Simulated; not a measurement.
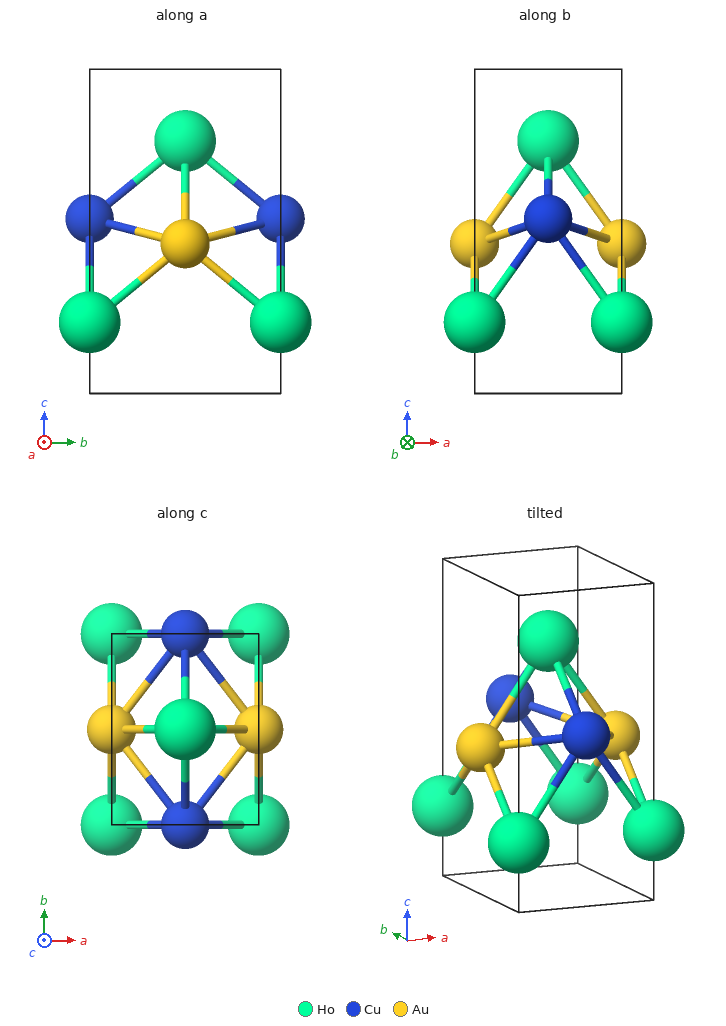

View along the a axis, along the b axis, along the c axis and slightly off an axis, drawn as a ball-and-stick model. The lines enclose the conventional unit cell; boundary atoms appear with their images.

Lattice parameters: a = 2.917 Å, b = 3.786 Å, c = 6.427 Å, α = 90.00°, β = 90.00°, γ = 90.00°. Put a along x and b in the xy plane.

> Give the structure in the form of a POSCAR file, with free fractional coordinates to two decimals.

```
Ho Cu Au
1.0
     2.917    0.000    0.000
     0.000    3.786    0.000
     0.000    0.000    6.427
Ho Cu Au
2 1 1
Direct
  0.50 0.50 0.78
  0.00 0.00 0.22
  0.50 0.00 0.54
  0.00 0.50 0.46
```

The structure is a generated cell, made by putting these elements into a known structure type (the compound may or may not exist in this form); no relaxation was done. An electronic-structure calculation with the program was run on it.

Timing: the run behind this (4 atoms in its input) took 9.3 min of wall time on one thread (processor not recorded). The program was a development build.
